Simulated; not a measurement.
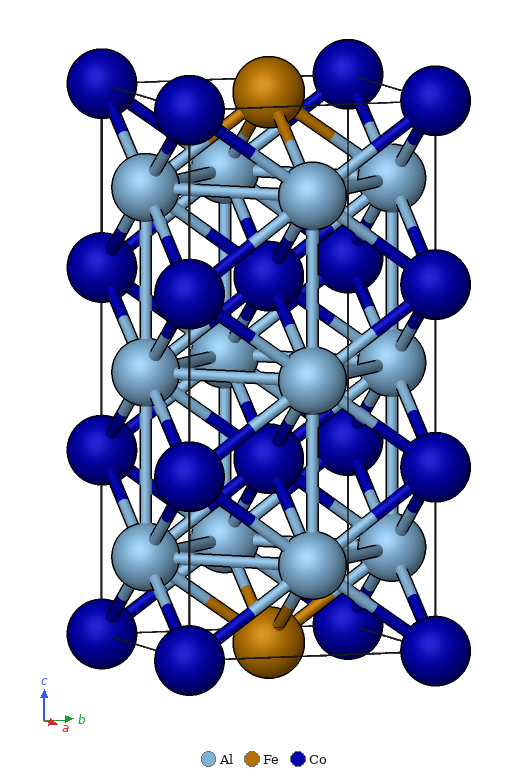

The image is a ball-and-stick drawing of a crystal, viewed slightly off an axis. The wireframe shows the conventional unit cell.

Al6FeCo5, space group P4/mmm (No. 123), a = 4.037 Å, b = 4.037 Å, c = 8.554 Å, α = 90.00°, β = 90.00°, γ = 90.00°. The structure comes from a structure type filled with these elements by a generator (whether the compound takes this form wasn't checked). Earlier steps of the study, as a rule a relaxation of our own, may have changed the cell and positions, so they can lie some per cent off the listed ones. It was the input of a calculation with the program.

This one geometry was computed with an electronic-structure code (DFT, plane waves, PAW) at three levels of theory: PBE, r2SCAN and LDA.

Which level gives the highest pressure at this volume, and what does that say about its equilibrium volume?

Answer. Highest: PBE (0.0 GPa), which points to the largest equilibrium volume. Lowest, with the smallest volume: LDA (-11.3 GPa). Levels within 0.5 GPa of each other can't be told apart.

How does the band gap change with the level of theory?

Answer. All levels give a metal.

Collect the results in a table.

Answer.
| level | cutoff (eV) | k-mesh of the run's cell | gap (eV) | pressure (GPa) |
| --- | --- | --- | --- | --- |
| PBE | 420 | 10×10×6 | metal | 0.0 |
| r2SCAN | 500 | 10×10×6 | metal | -5.6 |
| LDA | 420 | 10×10×6 | metal | -11.3 |

Gaps are taken on the k-mesh, the band path or extra points of each run.

Wall-clock times with 12 atoms in the input: PBE single point, 36 s; LDA single point, 37 s; r2SCAN single point, 68 s. They ran on 4 threads of Intel Xeon Platinum 8375C (Ice Lake). Launch command: `dft run input.yaml --threads 4 --pin off --max-ram 8192MiB --backend cpu --events-out ev --progress --plain --runs-dir out`. The times give a sense of scale, and aren't a controlled comparison. The hosts were shared, so the times are rough. The program was a development build.
